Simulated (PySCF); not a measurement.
# C$_{3}$H$_{7}$Ge$_{2}$N: what the fields show

```xyz
13

C     3.3739    0.4131   -0.2041
C     2.2734    0.1775   -0.6307
Ge    0.4633   -0.1867   -1.1814
N    -0.4636   -1.2583   -0.0328
C    -1.5053   -0.4977    0.6421
Ge   -1.3757    1.1884   -0.4349
H     4.3481    0.6122    0.1458
H     0.6236   -0.9077   -2.5245
H    -0.2053   -2.1294    0.4020
H    -2.4747   -1.0066    0.5815
H    -1.2940   -0.3358    1.7076
H    -1.1844    2.4594    0.3768
H    -2.5837    1.4722   -1.3101
```

Geometry: GFN2-xTB.

Level of theory: PySCF, PBE0/def2-SVPD, SCF density, gas phase.

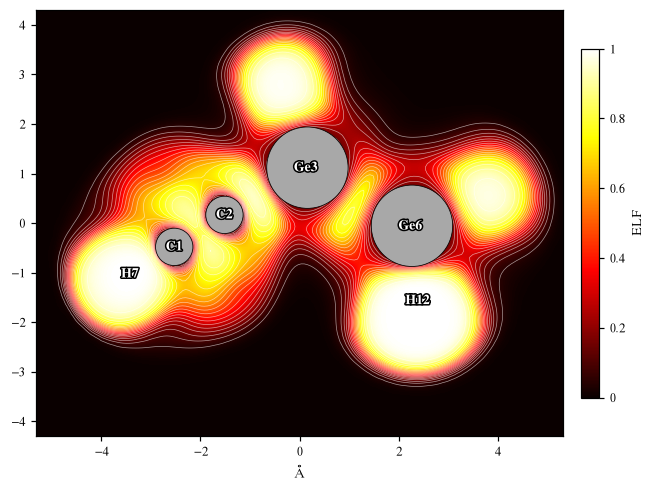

Figure 1. ELF on the plane of atoms C2, Ge3 and Ge6. Grey discs cover the atomic cores.

### What does the map show?

- The plane passes through C, Ge and H nuclei.
- C–C (1.20 Å): the ELF peaks at about 0.85 between the atoms: a multiple bond.
- C–Ge (1.93 Å): the ELF peaks at about 0.95 in the valence shell of C, 0.7 Å from its nucleus, and is about 0.65 at the midpoint.
- Ge–Ge (2.41 Å): the ELF peaks at about 0.80 between the atoms: a covalent bond.

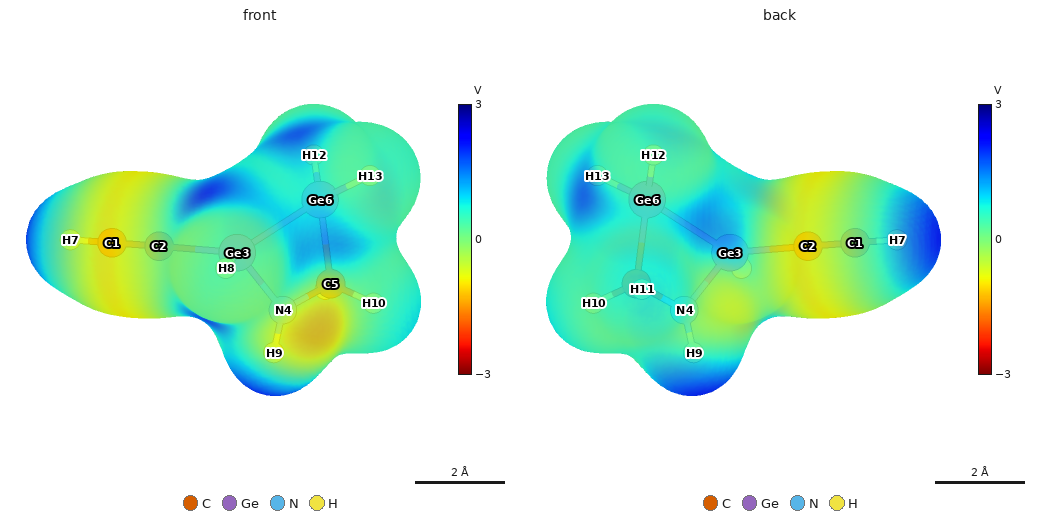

Figure 2. The electrostatic potential painted on the density surface at 0.004 e/bohr³, seen from the front and from behind; red is negative and blue positive.

### Which sites attract a positive test charge, and which a negative one?

A positive charge is drawn to the negative regions and a negative charge to the positive ones. The most negative region (about −1.3 V) lies over N4, the most positive (about +2.1 V) over Ge3, H7 and H9. N4 is a likely acceptor of a hydrogen bond.

Timing: the TDDFT PBE0/def2-SVPD run behind this (13 atoms in its input) took 93 s of wall time on one thread of Arm Neoverse N1, with a peak memory of 0.85 GiB. The host was shared, so the time is rough.
